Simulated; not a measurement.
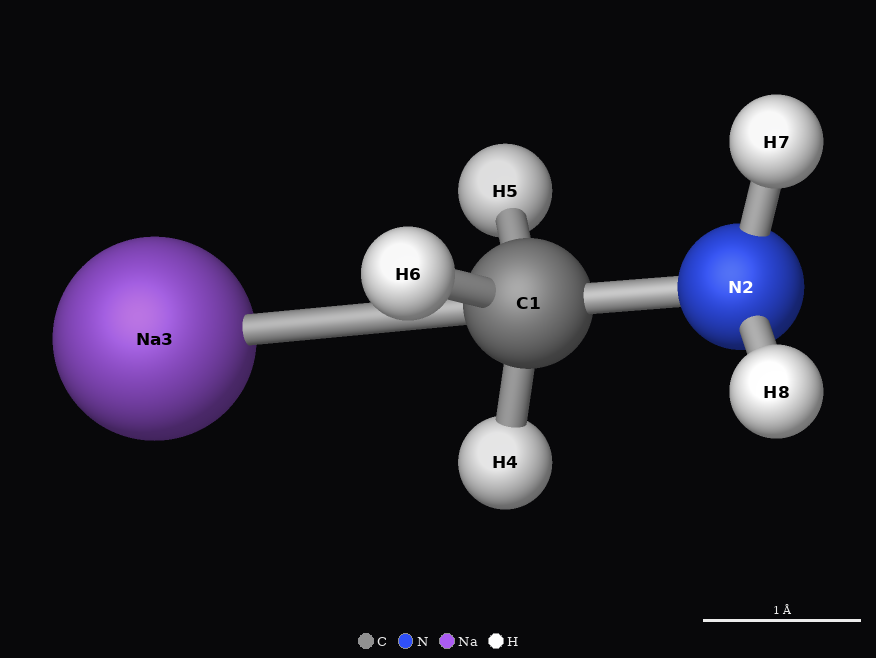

The atoms are numbered. The species has charge +1 and is a spin singlet. Computed geometry: PBE0-D4/def2-TZVP optimisation. No frequency run is at hand to confirm it as a minimum.

Give these bond angles: N2–C1–Na3, N2–C1–H4, N2–C1–H6, Na3–C1–H4, Na3–C1–H6, H4–C1–H5, H4–C1–H6, C1–N2–H7, H7–N2–H8.

```
    angle  degrees
N2–C1–Na3    176.7
 N2–C1–H4    107.9
 N2–C1–H6    115.1
Na3–C1–H4     70.4
Na3–C1–H6     68.2
 H4–C1–H5    108.3
 H4–C1–H6    108.7
 C1–N2–H7    112.5
 H7–N2–H8    108.8
```

Timing: the PBE0-D4/def2-TZVP run behind this (8 atoms in its input) took 6.5 s of wall time on 2 threads of AMD EPYC 9R45. The host was shared with other jobs. The program was a development build.
